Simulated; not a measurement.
# BFH4O2: the cost of one run

Method: RKS BHLYP-D4/6-31G*.

### 1 The system as given

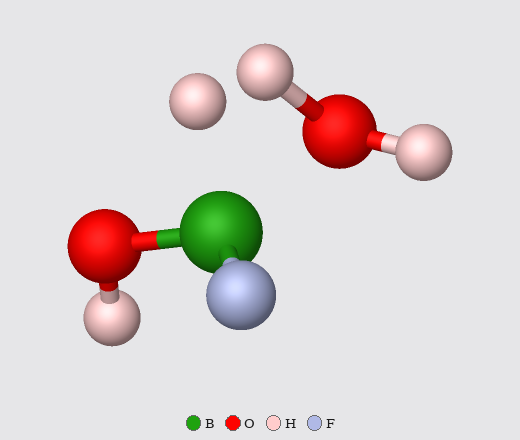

The starting structure, seen from a free direction (boron green, oxygen red, hydrogen pink, fluorine light blue).

As a file:

```xyz
8

B     0.0000    0.0000    0.0000
O     0.0000    0.0000    1.7600
H    -0.9095   -0.2814    2.0971
O     1.2211    0.0000   -0.7050
H     1.5209   -0.9519   -0.8599
F    -1.1431    0.0000   -0.6600
H     0.0668    1.4124    0.4698
H     0.0544    1.1498    1.3187
```

### 2 A restrained relaxation towards end A

Springs on the bonds that form and break draw the guess towards this end; the thresholds are loose.

input.yaml

```yaml
crystal:
  periodic: [false, false, false]
  atoms:
    - { symbol: B, position_ang: [0.0, 0.0, 0.0] }
    - { symbol: O, position_ang: [0.0, 0.0, 1.76] }
    - { symbol: H, position_ang: [-0.9095, -0.2814, 2.0971] }
    - { symbol: O, position_ang: [1.2211, 0.0, -0.705] }
    - { symbol: H, position_ang: [1.5209, -0.9519, -0.8599] }
    - { symbol: F, position_ang: [-1.1431, 0.0, -0.66] }
    - { symbol: H, position_ang: [0.0668, 1.4124, 0.4698] }
    - { symbol: H, position_ang: [0.0544, 1.1498, 1.3187] }
basis:
  gaussian: { orbitals: "6-31G*" }
hamiltonian:
  xc: { name: BHLYP }
  dispersion: d4
relax:
  f_tol: 0.15
  max_steps: 25
  restrain:
    - { distance: [0, 6], at: 2.39, k: 30.0 }
    - { distance: [7, 1], at: 2.21, k: 30.0 }
    - { distance: [0, 1], at: 1.41, k: 30.0 }
    - { distance: [7, 6], at: 0.66, k: 30.0 }
```

On the command line:

```bash
$ dft run input.yaml --threads 1 --pin off --max-ram 2048MiB --backend cpu --events-out ev --progress --plain --runs-dir out
```

**Question.** How long does this run take on 1 thread of Arm Neoverse V2, shared host, and how much memory does it need?

About 19 s, with a peak of 0.13 GiB.
